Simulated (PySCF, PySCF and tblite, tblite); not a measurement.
# C₄H₁₀Ge: telling isomers apart by computed NMR

Can the signals of one isomer of C₄H₁₀Ge be assigned among several candidates?

Computed with tblite 0.8.0 (tight binding) and PySCF 2.14.0 (DFT, with response routines of our own); each step states its level. Atoms count from 0 throughout.

## 1. The starting structure

15 atoms, charge 0, multiplicity 1; geometry from: UFF geometry. This is the first candidate.

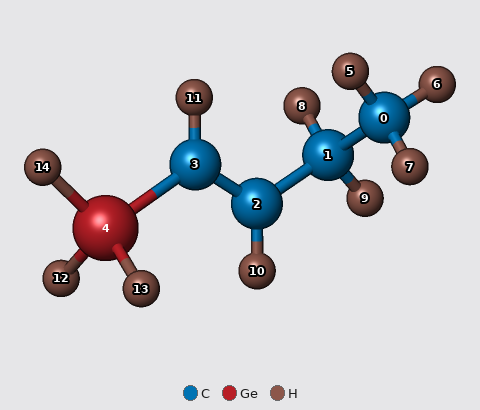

The starting geometry (carbon blue, germanium red, hydrogen brown), atoms numbered.

## 2. GFN2-xTB relaxation, isomer A, conformer 1

Job settings and geometry (Å):

```
{"job": {"xc": "GFN2-xTB", "basis": "xTB", "kind": "relax"}, "charge": 0, "multiplicity": 1}
C     -2.085400     0.317900    -0.830000
C     -1.519600    -0.301700     0.426300
C     -0.034600    -0.583700     0.290900
C      0.853700     0.418300     0.249400
Ge     2.729200     0.022700     0.094500
H     -1.629200     1.307100    -1.028200
H     -3.186300     0.472800    -0.705900
H     -1.918600    -0.341700    -1.697000
H     -1.683900     0.362400     1.305600
H     -2.045600    -1.265900     0.636700
H      0.288600    -1.613700     0.231700
H      0.536200     1.444100     0.333500
H      3.180000    -0.851900     1.290900
H      2.982900    -0.738400    -1.242200
H      3.528300     1.359800     0.084200
```

Launch:

```bash
$ OMP_NUM_THREADS=1 python ens_run.py task.json out
```

One launch serves the whole session.

The log of the run:

```text
step      E/eV     max force
  0    -422.68762    1.252
  1    -422.76817    0.808
  2    -422.80426    0.587
  3    -422.82659    0.316
  4    -422.83743    0.298
  5    -422.84158    0.184
  6    -422.84573    0.131
  7    -422.84772    0.134
  8    -422.85076    0.149
  9    -422.85271    0.120
 10    -422.85411    0.075
 11    -422.85512    0.093
 12    -422.85609    0.085
 13    -422.85684    0.072
 14    -422.85726    0.051
 15    -422.85752    0.052
 16    -422.85781    0.062
 17    -422.85822    0.073
 18    -422.85871    0.060
 19    -422.85918    0.063
 20    -422.85959    0.066
 21    -422.86000    0.065
 22    -422.86043    0.054
 23    -422.86088    0.055
 24    -422.86132    0.060
 25    -422.86181    0.072
 26    -422.86240    0.084
 27    -422.86319    0.085
 28    -422.86428    0.095
 29    -422.86571    0.116
 30    -422.86747    0.132
 31    -422.86955    0.135
 32    -422.87197    0.118
 33    -422.87457    0.115
 34    -422.87692    0.130
 35    -422.87918    0.134
 36    -422.88023    0.197
 37    -422.88223    0.176
 38    -422.88457    0.112
 39    -422.88679    0.083
 40    -422.89130    0.117
 41    -422.89433    0.116
 42    -422.89645    0.119
 43    -422.89854    0.119
 44    -422.90052    0.112
 45    -422.90321    0.144
 46    -422.90519    0.105
 47    -422.90651    0.081
 48    -422.90757    0.086
 49    -422.90960    0.159
 50    -422.91252    0.214
 51    -422.91567    0.213
 52    -422.91817    0.162
 53    -422.91980    0.115
 54    -422.92113    0.089
 55    -422.92267    0.092
 56    -422.92407    0.135
 57    -422.92554    0.140
 58    -422.92702    0.117
 59    -422.92884    0.092
 60    -422.92981    0.074
 61    -422.93132    0.081
 62    -422.93227    0.096
 63    -422.93322    0.092
 64    -422.93416    0.073
 65    -422.93522    0.072
 66    -422.93599    0.064
 67    -422.93640    0.040
 68    -422.93664    0.036
 69    -422.93664    0.036
 70    -422.93674    0.036
 71    -422.93705    0.062
 72    -422.93730    0.057
 73    -422.93750    0.035
 74    -422.93770    0.040
 75    -422.93793    0.044
 76    -422.93824    0.049
 77    -422.93858    0.045
 78    -422.93891    0.052
 79    -422.93928    0.063
 80    -422.93974    0.058
 81    -422.94033    0.077
 82    -422.94090    0.068
 83    -422.94136    0.049
 84    -422.94178    0.057
 85    -422.94227    0.065
 86    -422.94277    0.069
 87    -422.94314    0.047
 88    -422.94334    0.031
 89    -422.94348    0.031
 90    -422.94362    0.032
 91    -422.94375    0.027
 92    -422.94385    0.023
 93    -422.94394    0.024
 94    -422.94405    0.028
 95    -422.94417    0.032
 96    -422.94428    0.029
 97    -422.94437    0.026
 98    -422.94446    0.029
 99    -422.94458    0.035
100    -422.94470    0.026
101    -422.94481    0.024
102    -422.94489    0.021
103    -422.94498    0.031
104    -422.94508    0.032
105    -422.94519    0.024
106    -422.94530    0.025
107    -422.94540    0.024
108    -422.94550    0.023
109    -422.94560    0.026
110    -422.94571    0.030
111    -422.94581    0.025
112    -422.94589    0.023
113    -422.94595    0.020
114    -422.94600    0.017
115    -422.94604    0.019
116    -422.94609    0.026
117    -422.94615    0.024
118    -422.94621    0.027
119    -422.94628    0.023
120    -422.94634    0.027
121    -422.94639    0.022
122    -422.94642    0.013
123    -422.94644    0.011
124    -422.94647    0.020
125    -422.94651    0.023
126    -422.94655    0.016
127    -422.94659    0.015
128    -422.94664    0.020
129    -422.94672    0.041
130    -422.94684    0.057
131    -422.94697    0.051
132    -422.94708    0.026
133    -422.94714    0.018
134    -422.94719    0.020
135    -422.94725    0.032
136    -422.94733    0.034
137    -422.94740    0.024
138    -422.94745    0.017
139    -422.94750    0.018
140    -422.94755    0.021
141    -422.94760    0.024
142    -422.94764    0.016
143    -422.94766    0.015
144    -422.94768    0.015
145    -422.94770    0.015
146    -422.94772    0.014
147    -422.94775    0.011
148    -422.94776    0.010
149    -422.94777    0.008
150    -422.94778    0.009
151    -422.94779    0.011
152    -422.94780    0.010
153    -422.94781    0.009
154    -422.94783    0.010
155    -422.94784    0.015
156    -422.94786    0.016
157    -422.94789    0.015
158    -422.94791    0.016
159    -422.94794    0.014
160    -422.94798    0.017
161    -422.94801    0.016
162    -422.94804    0.015
163    -422.94807    0.014
164    -422.94811    0.016
165    -422.94816    0.021
166    -422.94823    0.019
167    -422.94831    0.015
168    -422.94836    0.016
169    -422.94840    0.017
170    -422.94842    0.014
171    -422.94843    0.011
172    -422.94844    0.009
173    -422.94844    0.008
174    -422.94845    0.006
175    -422.94845    0.005
176    -422.94846    0.004
```

The energy fell by 0.261 eV, and the atoms moved 0.52 Å (root mean square).

## 3. Shieldings, isomer A, conformer 1: wB97X-D/pcSseg-1 in acetone

Job settings and geometry (Å):

```
{"job": {"xc": "wB97X-D", "basis": "pcSseg-1", "solvent": "acetone", "kind": "nmr", "pop": true}, "charge": 0, "multiplicity": 1}
C     -2.268009     0.223346    -0.903015
C     -1.496914    -0.174761     0.355456
C     -0.048480    -0.385967     0.053469
C      0.954812     0.270635     0.620241
Ge     2.822453    -0.012473     0.192755
H     -1.867637     1.147546    -1.314158
H     -3.320090     0.373476    -0.672201
H     -2.188407    -0.552715    -1.661155
H     -1.609647     0.597561     1.119244
H     -1.917141    -1.105451     0.748851
H      0.158667    -1.132257    -0.705210
H      0.729731     1.015733     1.374933
H      3.603518    -0.441946     1.394253
H      2.976823    -1.059010    -0.861007
H      3.465907     1.244272    -0.302004
```

The log of the run:

```text
coarse grid: 52856 points
cycle   1  E = -2235.1472210272  dE = -2.423e-01  |g| = 8.210e-01  |ddm| = 3.359e+00
cycle   2  E = -2235.1585299045  dE = -1.131e-02  |g| = 7.078e-01  |ddm| = 6.563e-01
cycle   3  E = -2235.1965622941  dE = -3.803e-02  |g| = 5.972e-02  |ddm| = 3.418e-01
cycle   4  E = -2235.1968844895  dE = -3.222e-04  |g| = 1.105e-02  |ddm| = 4.352e-02
cycle   5  E = -2235.1969159969  dE = -3.151e-05  |g| = 3.461e-03  |ddm| = 1.343e-02
cycle   6  E = -2235.1969202153  dE = -4.218e-06  |g| = 4.380e-04  |ddm| = 6.407e-03
final grid: 111592 points
cycle   7  E = -2235.1964939380  dE = -2.566e-06  |g| = 5.604e-04  |ddm| = 3.002e-03
cycle   8  E = -2235.1964940064  dE = -6.836e-08  |g| = 3.622e-04  |ddm| = 8.643e-04
cycle   9  E = -2235.1964940386  dE = -3.223e-08  |g| = 9.063e-05  |ddm| = 3.201e-04
cycle  10  E = -2235.1964940411  dE = -2.486e-09  |g| = 3.844e-05  |ddm| = 1.581e-04
cycle  11  E = -2235.1964940416  dE = -4.475e-10  |g| = 8.512e-06  |ddm| = 4.820e-05
converged SCF energy = -2235.1964940416

GIAO shielding tensors (ppm)
atom      isotropic    diamagn.    paramagn.     s11        s22        s33       span
  0 C      170.733     247.033     -76.300    160.486    165.785    185.928     25.442
  1 C      151.630     247.614     -95.984    139.822    143.666    171.402     31.580
  2 C       21.804     257.757    -235.954   -110.189     32.829    142.771    252.960
  3 C       63.639     259.154    -195.515    -40.205     68.272    162.852    203.057
  4 Ge    1565.422    2753.675   -1188.253   1466.451   1541.569   1688.247    221.796
  5 H       30.982      30.425       0.557     27.076     29.656     36.215      9.139
  6 H       30.552      27.936       2.616     26.273     27.660     37.722     11.449
  7 H       30.608      29.866       0.742     26.724     28.854     36.245      9.521
  8 H       29.654      31.915      -2.261     25.718     29.735     33.509      7.791
  9 H       29.445      30.316      -0.870     25.521     28.251     34.563      9.042
 10 H       25.205      34.568      -9.364     21.428     23.611     30.574      9.145
 11 H       25.867      33.537      -7.670     23.737     24.822     29.042      5.305
 12 H       28.117      28.512      -0.396     21.722     22.848     39.780     18.059
 13 H       28.239      29.085      -0.846     21.905     23.794     39.019     17.114
 14 H       28.117      28.695      -0.578     21.750     22.942     39.660     17.910
```

It took 68 s on 1 thread of Intel Xeon at 2.50GHz, shared host; peak memory 0.91 GiB.

Key values: HOMO -9.28 eV, LUMO 1.89 eV; dipole 1.42 D.

## 4. Single-point energy, isomer A, conformer 1: B3LYP/def2-SVP in acetone

The job, as its differences from that of step 3:

```diff
@@ -1,2 +1,2 @@
-{"job": {"xc": "wB97X-D", "basis": "pcSseg-1", "solvent": "acetone", "kind": "nmr", "pop": true}, "charge": 0, "multiplicity": 1}
+{"job": {"xc": "B3LYP", "basis": "def2-SVP", "solvent": "acetone", "kind": "sp"}, "charge": 0, "multiplicity": 1}
 C     -2.268009     0.223346    -0.903015
```

The log of the run:

```text
coarse grid: 52856 points
cycle   1  E = -2235.0345240950  dE = -3.309e-01  |g| = 5.325e-01  |ddm| = 3.759e+00
cycle   2  E = -2235.0157419658  dE =  1.878e-02  |g| = 6.141e-01  |ddm| = 1.001e+00
cycle   3  E = -2235.0889594616  dE = -7.322e-02  |g| = 2.563e-02  |ddm| = 5.786e-01
cycle   4  E = -2235.0891048423  dE = -1.454e-04  |g| = 1.465e-02  |ddm| = 4.288e-02
cycle   5  E = -2235.0891548916  dE = -5.005e-05  |g| = 6.119e-03  |ddm| = 1.879e-02
cycle   6  E = -2235.0891642783  dE = -9.387e-06  |g| = 1.570e-03  |ddm| = 6.650e-03
final grid: 111592 points
cycle   7  E = -2235.0891911189  dE =  9.436e-07  |g| = 2.492e-03  |ddm| = 4.033e-03
cycle   8  E = -2235.0891880406  dE =  3.078e-06  |g| = 4.237e-03  |ddm| = 5.827e-03
cycle   9  E = -2235.0891927200  dE = -4.679e-06  |g| = 3.325e-04  |ddm| = 3.719e-03
cycle  10  E = -2235.0891927497  dE = -2.968e-08  |g| = 1.494e-05  |ddm| = 3.314e-04
cycle  11  E = -2235.0891927497  dE = -3.502e-11  |g| = 3.647e-06  |ddm| = 1.220e-05
converged SCF energy = -2235.0891927497
```

Run time: 18 s. Hardware: 1 thread of Intel Xeon at 2.50GHz, shared host; peak memory 0.67 GiB.

Key values: HOMO -7.11 eV, LUMO 0.04 eV; dipole 1.48 D.

## 5. Couplings, isomer A, conformer 1: B3LYP/6-31G*+pcJ-1

The job, as its differences from that of step 4:

```diff
@@ -1,2 +1,2 @@
-{"job": {"xc": "B3LYP", "basis": "def2-SVP", "solvent": "acetone", "kind": "sp"}, "charge": 0, "multiplicity": 1}
+{"job": {"xc": "B3LYP", "basis": {"default": "6-31G*", "H": "pcJ-1"}, "nuclei": ["H", "F", "P", "Si", "B"], "kind": "j"}, "charge": 0, "multiplicity": 1}
 C     -2.268009     0.223346    -0.903015
```

The log of the run:

```text
coarse grid: 52856 points
cycle   1  E = -2235.1289128434  dE = -2.884e-01  |g| = 5.759e-01  |ddm| = 3.186e+00
cycle   2  E = -2235.0994296746  dE =  2.948e-02  |g| = 6.875e-01  |ddm| = 1.046e+00
cycle   3  E = -2235.1908787316  dE = -9.145e-02  |g| = 3.335e-02  |ddm| = 6.359e-01
cycle   4  E = -2235.1911669532  dE = -2.882e-04  |g| = 1.742e-02  |ddm| = 5.954e-02
cycle   5  E = -2235.1912448922  dE = -7.794e-05  |g| = 5.140e-03  |ddm| = 2.129e-02
cycle   6  E = -2235.1912509540  dE = -6.062e-06  |g| = 1.902e-03  |ddm| = 6.089e-03
final grid: 111592 points
cycle   7  E = -2235.1912780850  dE =  2.536e-06  |g| = 3.637e-03  |ddm| = 4.748e-03
cycle   8  E = -2235.1912679144  dE =  1.017e-05  |g| = 7.160e-03  |ddm| = 9.027e-03
cycle   9  E = -2235.1912815981  dE = -1.368e-05  |g| = 1.794e-04  |ddm| = 6.019e-03
cycle  10  E = -2235.1912816050  dE = -6.933e-09  |g| = 1.433e-05  |ddm| = 1.680e-04
cycle  11  E = -2235.1912816051  dE = -6.958e-11  |g| = 3.810e-06  |ddm| = 2.094e-05
converged SCF energy = -2235.1912816051

Indirect spin-spin couplings (Hz)
  i      j    bonds     total        FC       PSO       DSO        SD
  5 H    6 H    2    -13.554   -13.028     2.235    -2.761         -
  5 H    7 H    2    -13.474   -13.004     2.175    -2.644         -
  5 H    8 H    3      4.135     4.189     0.439    -0.493         -
  5 H    9 H    3     15.222    16.081     2.011    -2.870         -
  5 H   11 H    5      0.297     0.146     0.017     0.134         -
  5 H   12 H    6     -0.904    -0.058     0.352    -1.199         -
  5 H   14 H    6     -0.197    -0.079    -0.021    -0.096         -
  6 H    7 H    2    -13.962   -13.445     2.247    -2.764         -
  6 H    8 H    3      3.535     3.609     0.400    -0.474         -
  6 H    9 H    3      4.391     4.477     0.453    -0.539         -
  6 H   10 H    4     -0.456    -0.129     1.124    -1.452         -
  6 H   11 H    5     -0.347    -0.235     0.587    -0.698         -
  6 H   12 H    6     -0.575    -0.003     0.458    -1.030         -
  6 H   13 H    6     -0.256    -0.031     0.451    -0.676         -
  6 H   14 H    6      0.251     0.626     0.407    -0.782         -
  7 H    8 H    3     14.467    15.331     1.979    -2.844         -
  7 H    9 H    3      4.177     4.214     0.458    -0.496         -
  7 H   10 H    4      0.346    -0.243    -0.764     1.354         -
  7 H   11 H    5     -0.192     0.057     0.800    -1.049         -
  7 H   12 H    6     -0.783    -0.046     0.370    -1.108         -
  7 H   13 H    6      0.185     0.027     0.006     0.152         -
  7 H   14 H    6     -0.492    -0.073     0.250    -0.668         -
  8 H    9 H    2    -13.419   -13.143     1.936    -2.212         -
  8 H   10 H    3     10.677    11.494     1.885    -2.702         -
  8 H   11 H    4      0.230    -0.597    -1.243     2.070         -
  8 H   12 H    5     -0.545     0.026     0.325    -0.897         -
  8 H   13 H    5     -0.394     0.244     0.548    -1.186         -
  8 H   14 H    5     -0.556     0.006     0.325    -0.887         -
  9 H   10 H    3      4.044     3.939     0.514    -0.409         -
  9 H   11 H    4     -2.704    -2.546     0.705    -0.863         -
  9 H   12 H    5      2.782     3.283     0.331    -0.833         -
  9 H   13 H    5     -0.269    -0.079     0.342    -0.532         -
  9 H   14 H    5      0.688     1.553     0.572    -1.437         -
 10 H   11 H    3     16.898    18.159     1.629    -2.890         -
 10 H   12 H    4     -2.651    -0.956     0.453    -2.148         -
 10 H   13 H    4      1.092    -0.145    -0.817     2.053         -
 10 H   14 H    4     -2.596    -0.901     0.452    -2.147         -
 11 H   12 H    3     -0.704     0.030     0.373    -1.108         -
 11 H   13 H    3      7.476    10.284     1.162    -3.969         -
 11 H   14 H    3     -0.682     0.036     0.367    -1.085         -
 12 H   13 H    2      4.667     8.436     0.892    -4.661         -
 12 H   14 H    2      3.712     7.165     0.880    -4.333         -
 13 H   14 H    2      4.586     8.347     0.889    -4.650         -
```

Wall time 68 s (1 thread of Intel Xeon at 2.50GHz, shared host); peak memory 1 GiB.

This run: HOMO -7.07 eV, LUMO 0.08 eV; dipole 1.23 D.

## 6. The ensemble, isomer A: properties at wB97X-D/pcSseg-1 in acetone

Job settings and geometry (Å):

```
{"job": {"study": "conf", "smiles": "CC/C=[CH]/[GeH3]", "search": {"seed": 8473, "n_embed": 60, "ff_keep": 14, "window": 2.5, "nmax": 6, "temps": [250, 298.15, 350], "t_ref": 298.15, "order": 0.002}, "level": {"nmr": {"xc": "wB97X-D", "basis": "pcSseg-1", "solvent": "acetone"}, "sp": {"xc": "B3LYP", "basis": "def2-SVP", "solvent": "acetone"}, "j": {"xc": "B3LYP", "basis": {"default": "6-31G*", "H": "pcJ-1"}, "nuclei": ["H", "F", "P", "Si", "B"]}}, "kind": "conf"}, "charge": 0, "multiplicity": 1}
C     -2.268009     0.223346    -0.903015
C     -1.496914    -0.174761     0.355456
C     -0.048480    -0.385967     0.053469
C      0.954812     0.270635     0.620241
Ge     2.822453    -0.012473     0.192755
H     -1.867637     1.147546    -1.314158
H     -3.320090     0.373476    -0.672201
H     -2.188407    -0.552715    -1.661155
H     -1.609647     0.597561     1.119244
H     -1.917141    -1.105451     0.748851
H      0.158667    -1.132257    -0.705210
H      0.729731     1.015733     1.374933
H      3.603518    -0.441946     1.394253
H      2.976823    -1.059010    -0.861007
H      3.465907     1.244272    -0.302004
```

The log of the run:

```text
conformer  sym    E(xTB)   E(DFT)   G(298.15 K)  weight  dipole/D
    1     C1      0.000    0.000    0.000   1.0000    1.477

mean shielding (ppm) by class
class atoms           250 K   298.15 K      350 K
  0 C  0            170.733    170.733    170.733
  1 C  1             151.63     151.63     151.63
  2 C  2             21.803     21.803     21.803
  3 C  3             63.639     63.639     63.639
  4 Ge 4           1565.422   1565.422   1565.422
  5 H  5,6,7         30.714     30.714     30.714
  6 H  8,9            29.55      29.55      29.55
  7 H  10            25.204     25.204     25.204
  8 H  11            25.867     25.867     25.867
  9 H  12,13,14      28.158     28.158     28.158
```

The search (ETKDG and KDG, UFF, GFN2-xTB) embedded 60 structures, kept 3 distinct ones after the force field and 1 after xTB; 1 was carried on (window 2.5 kcal/mol at the search's own energies). Energies: B3LYP/def2-SVP in acetone with D3(BJ).

The conformers at 298 K:

| no. | group | mirror pair | ΔE xTB | ΔE DFT | ΔG | weight (%) | μ (D) | C0–C1–C2–C3 (°) | A, B, C (GHz) |
| --- | --- | --- | --- | --- | --- | --- | --- | --- | --- |
| 1 | C1 | yes | 0.00 | 0.00 | 0.00 | 100.0 | 1.48 | 121 | 14.23, 0.94, 0.92 |

Energies in kcal/mol. ΔG holds xTB vibrations and rotation, symmetry numbers and mirror pairs.

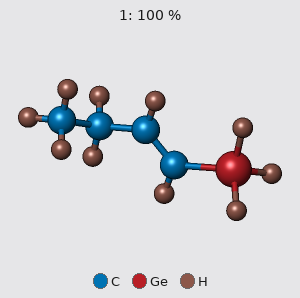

The one conformer.

Shifts against references run at the same level (13C TMS 188.0, 1H TMS 31.81 ppm of shielding), by class of atoms, at 298 K:

| atoms | environment | average |
| --- | --- | --- |
| C2 | alkene CH | 166.2 |
| C3 | alkene CH | 124.3 |
| C1 | allylic sp3 CH2 | 36.3 |
| C0 | methyl carbon | 17.2 |
| H10 | hydrogen on an alkene CH | 6.60 |
| H11 | hydrogen on an alkene CH | 5.94 |
| H12, H13, H14 | hydrogen on a germanium bonded to C | 3.65 |
| H8, H9 | hydrogen on an allylic sp3 CH2 | 2.26 |
| H5, H6, H7 | hydrogen on a methyl carbon | 1.09 |
| Ge4 | germanium bonded to C, 3 H | 1565 (σ) |

Couplings (Hz, B3LYP/6-31G*+pcJ-1; one pair named for each class), from conformers that hold 100 % of the weight:

| pair | bonds | average |
| --- | --- | --- |
| H5–H6 | 2 | -13.7 |
| H8–H9 | 2 | -13.4 |
| H12–H13 | 2 | 4.3 |
| H10–H11 | 3 | 16.9 |
| H5–H8 | 3 | 7.7 |
| H8–H10 | 3 | 7.4 |
| H11–H12 | 3 | 2.0 |
| H10–H12 | 4 | -1.4 |
| H8–H11 | 4 | -1.2 |

Effective distances for nuclear Overhauser effects, ⟨r⁻⁶⟩^(−1/6) over all pairs of two classes (Å): H5···H8 2.61; H8···H11 2.64; H8···H10 2.72; H5···H10 2.94; H10···H11 3.04; H10···H12 3.28; H11···H12 3.35.

[end of part 1 of 3]
